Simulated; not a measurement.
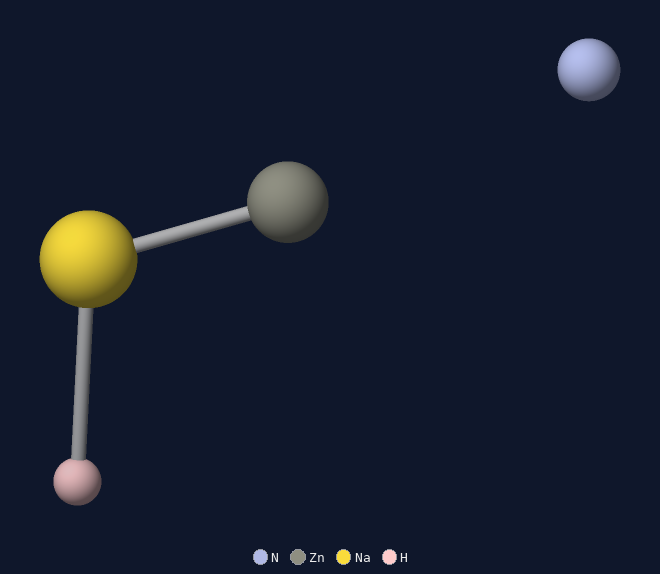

The picture shows the input geometry.

Input:

```yaml
crystal:
  periodic: [false, false, false]
  atoms:
    - {symbol: N, position_ang: [2.728934, -1.406999, 0.783079]}
    - {symbol: Zn, position_ang: [0.261995, -0.170235, -0.014381]}
    - {symbol: Na, position_ang: [-1.254918, 0.499772, -0.735005]}
    - {symbol: H, position_ang: [-2.176761, 1.606691, 0.608809]}
basis:
  gaussian: {orbitals: def2-SVPD}
total_charge: -1
hamiltonian: {xc: pbe, dispersion: d4}
relax: {f_tol: 0.03, max_steps: 250}
```

Command:

```sh
dft run in.yaml --threads 2 --pin off --events-out ev --progress --plain --max-ram 4352MiB
```

What the program printed (its end):

```
mean field -54317.41713838 eV, -1996.1282621679 hartree, gradient 9.0e-5 eV, S^2 0.000000; 4 other end points of the search recorded, 0 dependent functions left out
the calculation of the forces begins
reference -54317.41718427 eV, -1996.1282638543 hartree; 25, 25 occupied and 55, 55 virtual orbitals, 813 factors
Total energy: -54317.49198724 eV, -1996.1310128128 hartree
Atom 0 at     1.071249    -0.761550    -0.225298 Å, force    -0.023574     0.016561     0.004459 eV/Å
Atom 1 at     1.926458    -0.702729     1.292332 Å, force     0.000835    -0.000031     0.001257 eV/Å
Atom 2 at    -0.837369     0.494250    -0.081025 Å, force     0.013058    -0.012670    -0.011373 eV/Å
Atom 3 at    -2.601088     1.499258    -0.343507 Å, force     0.009680    -0.003861     0.005658 eV/Å
Dipole moment:     1.621582    -0.633798     0.980159 e Å
```

Cost: the run behind this (4 atoms in its input) took 39 s of wall time on 2 threads of Arm Neoverse V1. The host was shared, so the time is rough. The program was a development build.
